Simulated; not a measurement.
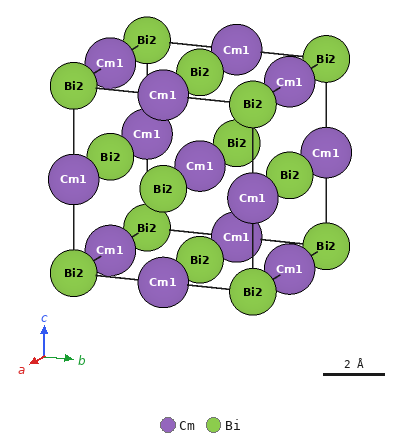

Figure 1. The input geometry (spheres-only view of the cell 4 times as large as that of the calculation, set on its symmetry axes, seen slightly off an axis; atoms are numbered from 1 in the order of the input).

# CmBi: band-structure calculation

- system: CmBi (Fm-3m, 2 atoms in the cell)
- method: DFT r2SCAN, scalar-relativistic, plane waves, PAW, spin-polarised

Figures and captions count atoms from 1; the log counts them from 0 in places.

The program's output:
```
Cm: projections on atomic orbitals take those of the free atom [Xe 4f14 5d10] 5f7 6s2 6p6 6d1 7s2, of charge +0.00 (hamiltonian.pseudopotentials.projection_atoms); the dataset's partial waves leave at most 1.5e-4 of an orbital's norm unspanned inside its sphere
scf.n_extra_bands = 18 over 17 filled bands (N_el = 33.0): the run solves 35 bands
Engine: dft, aarch64-unknown-linux-gnu
Pseudopotentials: kind: paw
Pseudopotential: Cm, paw, valence charge 18, recommended cutoff 500 eV (meta_gga), Cm.paw
Pseudopotential: Bi, paw, valence charge 15, recommended cutoff 500 eV (meta_gga), Bi.paw
Functional definition: r2SCAN
  parameter k0 = 0.174
  parameter k1 = 0.065
  parameter a1 = 4.9479
  exchange = r2scan_x(k0 = k0, k1 = k1, a1 = a1)
  correlation = r2scan_c
Crystal: 2 atoms, lattice volume = 66.954 Å³
Basis set: ecut = 500 eV, 1687 PW (Γ), exchange–correlation on 144×144×144 points (64 copies of the dense FFT grid, shifted against one another)
Bands: 35, of which v1, the nominal top of the filled ones, is band 17 counted from 1 (16 counted from 0)
Symmetry: 48 space group operations
Space group: Fm-3m (ITA 225), of the structure as read, at distance tolerance 4.1e-5 Å
Magnetic group: BNS 225.116 (UNI 1618), of the structure as read, at distance tolerance 4.1e-5 Å
k-points: 47 of 1000
Non-local potential: Cm, projectors of the file, l = 0: 3, l = 1: 2, l = 2: 2, l = 3: 3
Non-local potential: Bi, projectors of the file, l = 0: 2, l = 1: 2, l = 2: 2, l = 3: 2
PAW form: soft (Blöchl's): semilocal exchange-correlation on the pseudo side does not see the compensation charge
PAW frozen core: Cm, regenerated for the run's functional (the file was generated under x = pbe(κ = 0.804, μ = 0.2195149727645171), c = pbe(β = 0.06672455060314922))
PAW frozen core: Bi, regenerated for the run's functional (the file was generated under x = pbe(κ = 0.804, μ = 0.2195149727645171), c = pbe(β = 0.06672455060314922))
PAW one-centre angular grid: Cm, 2702 points (default); XC on 160 Gauss nodes
PAW one-centre angular grid: Bi, 590 points (default); XC on 160 Gauss nodes
Initial density: read from a saved state, or passed on in memory by an earlier SCF of this step, an earlier step, the calling program or the single point that the run made first
Stability of the state it starts from, as read at its close in the collinear treatment: not read, because the mixer in use, unlike msr1, does not test its closes by its own steps (another_mixer); its run was given moments
Starting moments: Σ|m| = 7.6 μB on 1 of 2 sites; this step starts from the density that it was given
Initial wavefunctions: pseudopotential atomic-orbital guess
Functional: x = r2scan, c = r2scan; τ floored in thin density (d = 2e-4 eV/Å³)
iter 1 solved again at ethr=3.93e-8 eV; its pass at ethr=3.10e-3 eV (dr2=1.30e-5 eV) is discarded
SCF iter   1: F=—  HF=-28612.382172 eV  |F-HF|=—  |Δ(HF+E_count)|=         —  Δρ=1.42e-6 (↑1.42e-6 ↓9.08e-7)  dr2=2.73e-9  dr2_τ=1.81e-11  dr2_m=1.91e-10  M=7.000 μB ∫|m|=7.251 μB  β_m=1.20  ethr=3.93e-8  ⟨swp⟩=4.1  Hψ=26878  notcnv=0  defer=1
preconditioner: auto → none  [insulator: Δε(μ)=0.064 eV  Ē_g=21.307 eV  σ=0.050 eV  W_gap=0.55  n_scr=14 (ndim 8)  ℏωp=25.3 eV  f_vac=0.000  D(μ)=0.32/eV (n_scr^D=0)  ε∞_Penn≈2.4]
SCF iter   2: F=-28612.382173 eV  HF=-28612.382173 eV  |F-HF|=8.95e-10  |Δ(HF+E_count)|=   4.29e-7  Δρ=8.05e-7 (↑8.05e-7 ↓7.05e-7)  dr2=9.95e-10  dr2_τ=1.79e-11  dr2_m=1.33e-11  M=7.000 μB ∫|m|=7.251 μB  ethr=8.26e-12  ⟨swp⟩=12.1  Hψ=19654  notcnv=0
SCF 1 converged in 2 iterations: F = -28612.382173 eV  dr2 = 9.95e-10
  greatest PAW one-centre occupation: 0.993 electrons in one spin orbital (limit 2), on the Cm atom at site 0 (counted from 0), in its partial waves of l = 0
this state was not tested for a lower state beside it, because the mixer in use, unlike msr1, does not test its closes by its own steps (another_mixer; see scf.mixing.algorithm and scf.lower_state_search)
NSCF: frozen V_eff on 86 k-points
NSCF: frozen V_eff on 120 k-points
SCF converged after 2 iterations
Magnetization: 7.0000 μB (20.0000 up, 13.0000 down)
Absolute magnetization: 7.2541 μB (∫|ρ↑−ρ↓|, with the PAW one-centre terms)
Spin contamination: 0.0488 ħ² per cell (⟨S²⟩ above its minimum at these occupations)
Per-site moments (μB) at R_I (Å): [(6.910937809205743, 1.3294535520750002), (-0.10672101388686672, 1.3294535520750002)]
Free energy (F): -28612.382173 eV
Harris-Foulkes:  -28612.382173 eV  (|F-HF|=8.95e-10)
Internal energy: -28612.381776 eV  (E = F + TS)
E sigma→0 (E₀):  -28612.381974 eV
Entropy (-TS):   -0.000397 eV (-0.198 meV/atom)
Fermi energy:    12.130227 eV
--- Per-component energies (eV) ---
  E_band       = -125.511346
  E_kinetic    = 656.874641
  E_local      = -3451.344461  (includes V_loc(G=0)·N_el)
  E_nonlocal   = 1342.941212
  E_hartree    = 1223.884763
  E_xc         = -304.342978
  E_vxc        = -362.210412  (∫ρ·V_xc dr)
  E_paw        = -24613.269628  (= ΣΔE_a)
  E_vpaw       = -782.515167  (= ΣTr[D̂ρ^β])
  E_aug_tail   = -0.000243  (compensation charges beyond the density's cutoff)
  E_vtau       = 22.973561  (kinetic-family band-sum trace: ∫τ·v_τ [+ j·A + Jᵃ·Aᵃ] dr)
  E_ewald      = -3468.809296
  E_core_change = 1.684215  (= ΣΔE_core)
  E_smearing   = -0.000397  (= −TS)
  E_closure    = 0.000000  (closes the sum)
  Σ components = -28612.382173   (vs F -28612.382173, Δ=0.00e0)
--- Forces (eV/Å), atoms counted from 1 ---
  atom   1  Cm     0.00000000     0.00000000    -0.00000000
  atom   2  Bi    -0.00000000     0.00000000    -0.00000000
  max |Σ_I F_I| component: 5.27e-29 eV/Å
--- Stress (GPa, compression-positive) ---
       -0.000025       0.000000       0.000000
        0.000000      -0.000025      -0.000000
       -0.000000       0.000000      -0.000025
  P = ⅓ Tr σ = -0.0000 GPa (-0.000 kbar)
--- Band table (eV; the first three rows and the last of 94) ---
  k-point 0 ↑: bands = ["-41.9885", "-11.2210", "-11.2210", "-11.2210", "-10.6125", "-10.6125", "-10.5517", "-10.5517", "-10.5517", "0.4375", "7.8396", "7.8396", "7.8396", "7.9822", "8.0649", "8.0649", "8.0649", "13.0062", "13.0062", "13.0062", "13.1139", "13.1139", "13.1139", "13.7718", "13.7718", "13.9951", "18.7024", "23.9557", "23.9557", "23.9557", "25.2542", "25.2542", "25.2542", "27.6473", "28.7735"]
  k-point 1 ↑: bands = ["-41.9884", "-11.2461", "-11.2461", "-11.2360", "-10.5865", "-10.5865", "-10.5499", "-10.5499", "-10.5486", "0.5363", "7.8272", "7.8521", "7.8521", "7.9871", "8.0575", "8.0575", "8.0654", "11.6321", "12.1830", "12.1830", "13.2299", "13.2299", "13.2909", "14.7641", "14.7641", "15.3235", "19.0249", "22.5230", "23.3588", "23.3588", "25.4157", "25.4157", "25.8612", "28.6134", "28.6134"]
  k-point 2 ↑: bands = ["-41.9880", "-11.3037", "-11.3037", "-11.2746", "-10.5516", "-10.5516", "-10.5411", "-10.5199", "-10.5199", "0.8108", "7.7901", "7.8889", "7.8889", "8.0001", "8.0391", "8.0391", "8.0665", "10.1505", "11.2584", "11.2584", "13.4262", "13.5730", "13.5730", "16.1635", "16.1635", "17.0156", "19.6261", "21.0943", "22.1408", "22.1408", "25.5297", "25.5297", "26.2113", "28.5164", "28.5164"]
  k-point 46 ↓: bands = ["-37.4249", "-10.6643", "-10.6241", "-10.5703", "-10.5635", "-10.5540", "-8.3022", "-8.2752", "-8.2026", "1.3845", "9.6711", "9.8541", "10.1941", "13.0400", "13.1740", "13.2653", "13.2833", "13.3473", "13.3669", "13.5198", "15.0547", "15.6116", "16.2116", "17.3928", "17.5209", "19.6620", "21.9344", "22.3522", "22.3615", "24.5816", "25.2975", "25.3214", "27.9352", "29.0345", "29.2312"]
--- Löwdin populations: 2 sites ---
  site symbol       q [e]    m [muB]
     0     Cm     17.6021     7.1887
     1     Bi     15.3588    -0.1966
  spilling = 0.001186 (of n_electrons = 33.000000)
--- Bader charges: 2 sites ---
  site symbol  charge [e]  shift [e]    m [muB]
     0     Cm      1.4673     0.0000     7.0476
     1     Bi     -1.4673     0.0000    -0.0476
  estimated error of the sums over rays = 5.1e-4 e
--- Occupation matrices: 1 shell (Löwdin-built; ε = 2.00e-2, provisional) ---
  Cm0 f_5F: site group Oh (m-3m)
  Cm0 f_5F up     Tr n = 6.9863  λ = 0.997 0.997 0.997 0.999 0.999 0.999 0.999  [7× z3 0.14 (T1u 0.43) T1u(0.43)]
  Cm0 f_5F dn     Tr n = 0.1427  λ = 0.001 0.012 0.012 0.012 0.035 0.035 0.035  [4× z(x2-y2) 0.25 (T2u 0.75) T2u(0.75) | 3× z3 0.33 (T1u 1.00) T1u(1.00)]
  Tr n, λ and their labels are of the run-group-symmetrised matrices; stabiliser: 48 of 96 elements of G0×{1,Θ} (closed), max defect 4.0e-15 at τ = 4.2e-3
```

File bader_charges.tsv:
```
# site	symbol	x_ang	y_ang	z_ang	partial_charge_e	electrons	volume_ang3	relative_density_drop	shared_charge_e	partial_wave_shift_e	spin_moment_mub
# quadrature_error_electrons = 5.1e-4
0	Cm	3.2229	3.2229	3.2229	1.46734	94.53266	23.75	-	1.46734	0.00000	7.04760
1	Bi	0.0000	0.0000	0.0000	-1.46734	84.46734	43.21	-	-1.46734	0.00000	-0.04760
```

File populations.tsv:
```
# site	symbol	l	j	q_up	q_dn
# orbitals = lowdin
# n_electrons = 33.000000
# spilling = 0.001186
# projection_atom_Cm: [Xe 4f14 5d10] 5f7 6s2 6p6 6d1 7s2
0	Cm	0_6S	-	0.986354	0.989952
0	Cm	0_7S	-	0.255644	0.220011
0	Cm	1_6P	-	2.990890	2.987952
0	Cm	2_6D	-	1.176236	0.866112
0	Cm	3_5F	-	6.986266	0.142663
1	Bi	0_6S	-	0.805770	0.811359
1	Bi	1_6P	-	1.782278	1.974881
1	Bi	2_5D	-	4.993026	4.991453
```

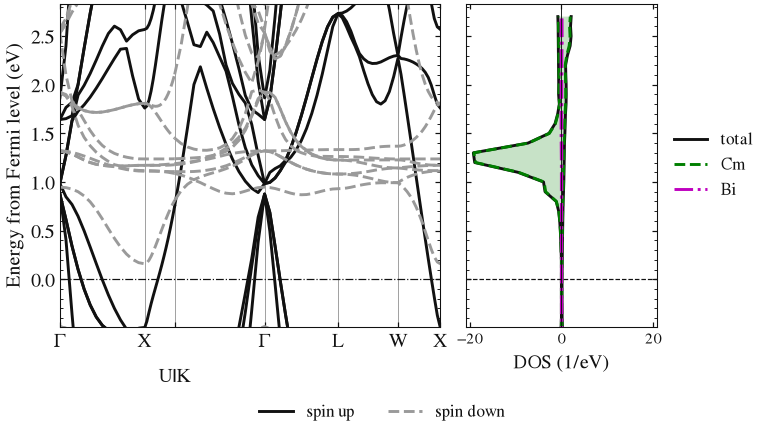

Figure 2. Band structure along Γ–X–U|K–Γ–L–W–X and density of states (projected on Löwdin-orthogonalised atomic shells), with energies from the Fermi level. One spin channel is metallic and the other has a gap: a half-metal.

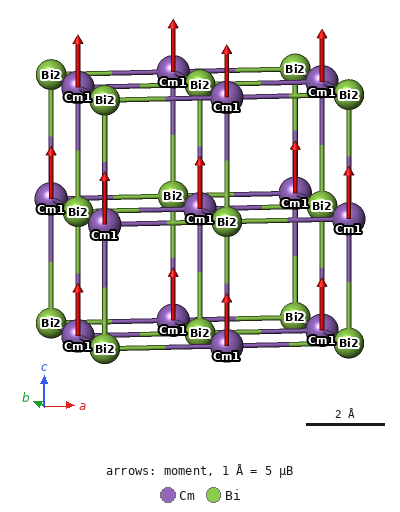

Figure 3. Magnetic moments of the sites as red arrows (ball-and-stick view of the cell 4 times as large as that of the calculation, set on its symmetry axes, seen slightly off an axis; atoms are numbered from 1 in the order of the input); small moments hardly show. The run is collinear, so the axis drawn is arbitrary. Site moments: Cm1 (6.91 μB); Bi2 (−0.11 μB). They are counted near the atoms and needn't add up to the moment of the cell.

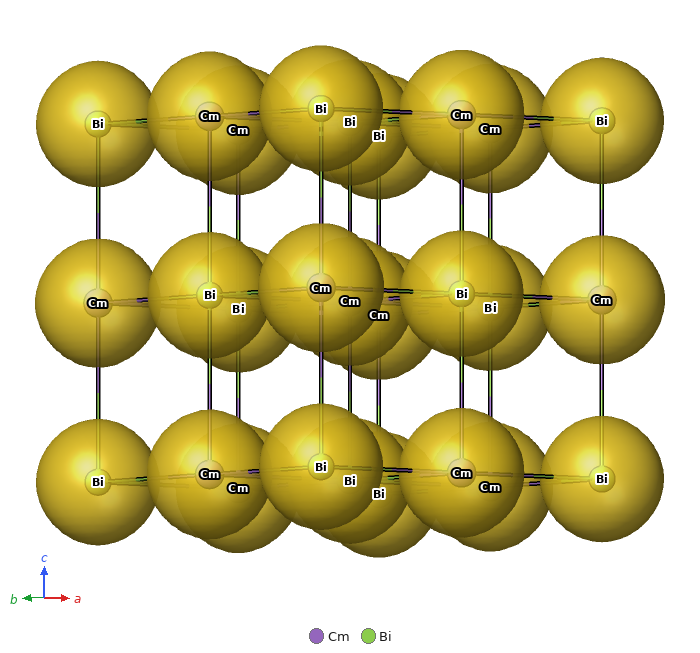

Figure 4. Isosurface of the valence electron density at 0.5 e/Å³ (yellow), seen at an oblique angle. Sticks mark near contacts. The outline is the cell set on symmetry axes. At this value the density breaks into separate islands; it holds about 75 % of the electrons treated as valence (semicore included). It is pinched off along the Cm–Bi (3.22 Å) contacts. On the grid the lowest density along these lines, outside the cores, is 0.22 e/Å³ (Cm–Bi, 3.22 Å). In a PAW calculation such maps are meaningful between the atoms, not at the nuclei.

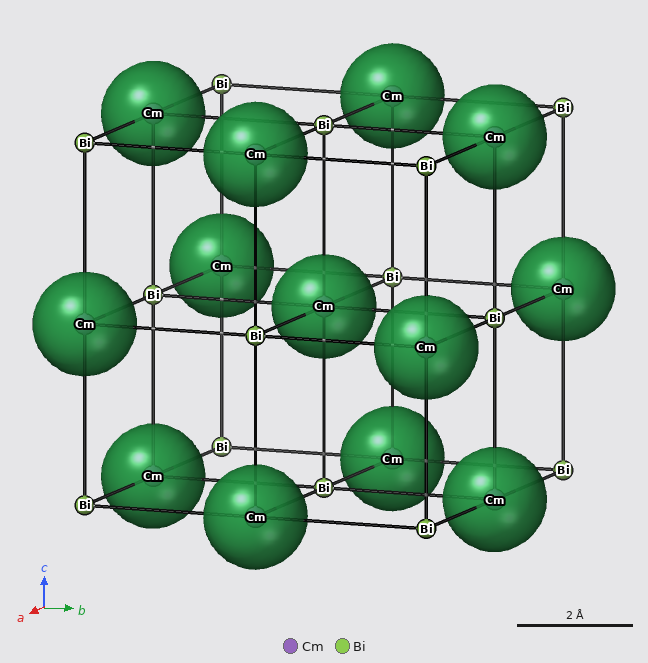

Figure 5. Isosurface of the magnetisation density (up minus down) at +0.4 e/Å³ (green), seen slightly off an axis. Sticks mark near contacts. The outline is the cell set on symmetry axes. The cell of the calculation (2 atoms) carries 7.0 μB net.

This output came from the following input.

Input file:
```yaml
crystal:
  lattice:
    - [0.0, 3.222917702, 3.222917702]
    - [3.222917702, 0.0, 3.222917702]
    - [3.222917702, 3.222917702, 0.0]
  atoms:
    - { symbol: Cm, position: [0.5, 0.5, 0.5], spin: 7.6 }
    - { symbol: Bi, position: [0.0, 0.0, 0.0] }
basis:
  ecutwfc: 500
  ecutrho_ratio: 4
kpoints:
  mp_grid: { grid: [10, 10, 10] }
  band_path:
    path:
      - [[0.0, 0.0, 0.0], [0.5, 0.0, 0.5], [0.625, 0.25, 0.625]]
      - [[0.375, 0.375, 0.75], [0.0, 0.0, 0.0], [0.5, 0.5, 0.5], [0.5, 0.25, 0.75], [0.5, 0.0, 0.5]]
    npoints: 14
hamiltonian:
  xc: r2scan
scf:
  occupations: { method: gaussian, width: 0.05 }
  n_extra_bands: 18
output:
  forces: true
  stress: true
  eigenvalues: true
  populations: true
  hubbard: { sites: [{ species: Cm, l: f }] }
  dos: { projected: true, de: 0.02, nscf_kmesh: { grid: [15, 15, 15] } }
  bader: true
  write_density: true
  write_potential: true
  elf: true
  volumetric_format: npy
magnetization:
  spin_polarized: true
checkpoint:
  read: start.run
  write: ck
  compress: false
  write_wavefunctions: false
  write_every: 100000
```

Run as:
```bash
dft run input.yaml --threads 2 --pin off --max-ram 2662MiB --backend cpu --events-out ev --progress --plain --runs-dir out
```

Results in brief:

| quantity | value |
| --- | --- |
| outcome | converged |
| space group (tolerance 0.01 Å) | Fm-3m (225) |
| electrons treated | 33 |
| free energy | −28612.3822 eV |
| Fermi energy | 12.130 eV |
| gap on the k-point mesh | none (metallic) |
| net moment of the cell | 7.00 μB |
| integrated absolute moment | 7.25 μB |
| pressure | 0.00 GPa |
| largest force (length of the vector) | under 0.001 eV/Å |
| hardware | 2 threads of an Arm (aarch64) CPU, shared host |
| wall time | 39 s (CPU time 77 s) |
| peak memory | 0.71 GiB |

Notes:

The electronic state found may not be the lowest one. The program warns: no lower state was ruled out. Spin–orbit coupling is left out, which matters for Bi and Cm.
